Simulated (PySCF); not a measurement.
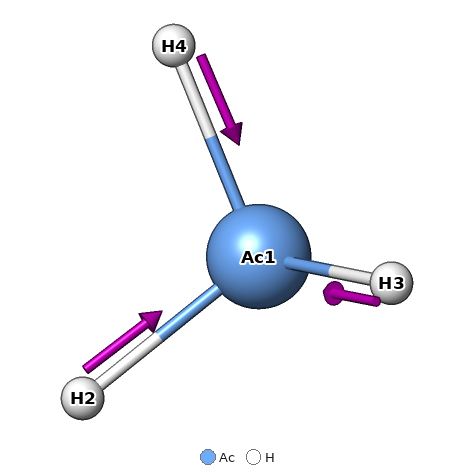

The arrows show one normal mode. The species is neutral and a spin singlet. Harmonic vibrations computed with RKS-based PBE0, Ac Stuttgart RSC 1997 with ECP60, H def2-TZVP; scalar-relativistic core potentials; density fitting (PySCF 2.14.0) at a stationary point of the same level.

> What kind of motion is it?

Mostly in-phase stretching of 3 Ac–H bonds.

> Estimate its harmonic wavenumber.

1395 cm⁻¹, symmetry a1 in C3v, infrared intensity 209 km/mol; it is mode 6 of 6 counted from the lowest.

The search tried a few shapes and spins; others may lie lower.

The PySCF run behind this (4 atoms in its input) needed 68 s of wall time on 2 threads of Arm Neoverse N1. The host was shared with other jobs, which can slow a run.
